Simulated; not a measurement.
C2H6Zn···H2Se

```xyz
12

Zn   -0.6826   -0.0883    0.2277
C    -0.6869    1.6033    1.2020
C    -0.9378   -1.7726   -0.7256
H     2.4964    1.3225   -0.4396
Se    2.4558   -0.1124   -0.1369
H    -1.6876    1.8767    1.5466
H    -0.3210    2.4181    0.5697
H    -0.0360    1.5499    2.0797
H    -0.6190   -1.6829   -1.7686
H    -0.3480   -2.5726   -0.2686
H    -1.9839   -2.0897   -0.7262
H     2.3508   -0.4521   -1.5603
```

The reactant side of a reaction path; geometry: PBE0-D4/def2-TZVP.

Level of theory: RKS PBE0-D4/def2-TZVPP.

Question: What will maps of the electron density and electron localisation function show?

Answer: Zn1···Se5 (3.16 Å): the density falls to about 0.11 e/Å³ on the way; the ELF dips to about 0.10 between them.
C–Zn (1.95 Å): the density is about 0.76 e/Å³ at the midpoint; the ELF peaks at about 0.90 in the valence shell of C, 0.6 Å from its nucleus, and is about 0.45 at the midpoint.
C–H (1.09 Å): the density is about 1.9 e/Å³ at the midpoint; the ELF climbs to about 1 towards the hydrogen, as it does in any bond to H: an ordinary covalent bond to hydrogen.

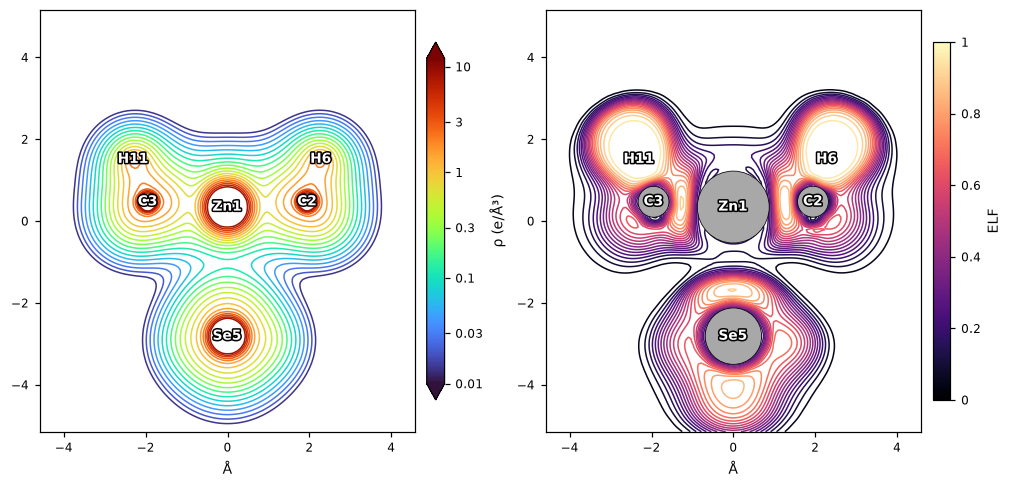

Computed electron density and electron localisation function on the plane of atoms Zn1, C3 and H11, in this order. Grey discs cover the atomic cores in the ELF map. 

The PBE0-D4/def2-TZVPP run behind this (12 atoms in its input) took 3.9 s of wall time on 4 threads of AMD EPYC 7R13. Launch command: `dft run in.yaml --threads 4 --pin off --events-out ev --progress --plain --max-ram 41984MiB --backend cpu`. The host was shared, so the time is rough. The program was a development build.
